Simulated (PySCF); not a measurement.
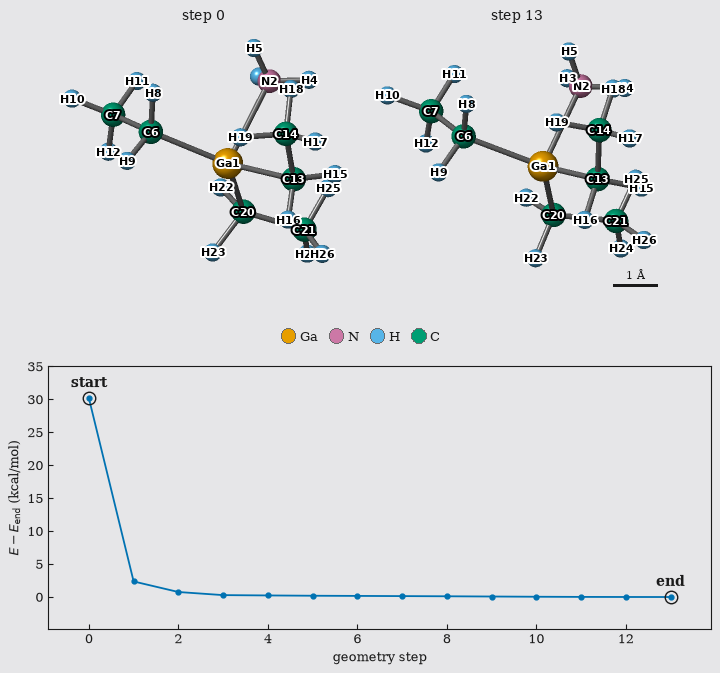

First and last geometry of a relaxation of C₆H₁₈GaN, with the history of the run. The picture is a ball-and-stick view, seen from a free direction.

The start comes from GFN2-xTB. Its atoms were then displaced at random by about 0.03 Å.

All numbers below come from PBE0-D3(BJ)/def2-SVP geometry optimisation, gas phase (PySCF). 

**What do the curves and the structures tell?**

It converged. The atom that moves furthest after the best rigid fit is H26 (0.39 Å). Largest moves by element: H 0.39 Å, C 0.21 Å, N 0.13 Å, Ga 0.12 Å. Among the contacts that change: Ga1–C13 2.237 → 2.002 Å, N2–H4 0.923 → 1.019 Å, C13–H16 1.028 → 1.105 Å, C20–H23 1.181 → 1.105 Å. Among the angles between lasting bonds that change: C20–C21–H25 104.2° → 112.2°, H15–C13–H16 112.7° → 104.8°, C6–Ga1–C20 125.7° → 118.2°. The energy falls by 30.2 kcal/mol in 13 geometry steps.

Time and hardware: the PBE0-D3(BJ)/def2-SVP geometry optimisation behind this (26 atoms in its input) took 6.9 min of wall time on 2 threads of Intel Xeon Platinum 8259CL, with a peak memory of 1.2 GiB. The host was shared with other jobs, which can slow a run.
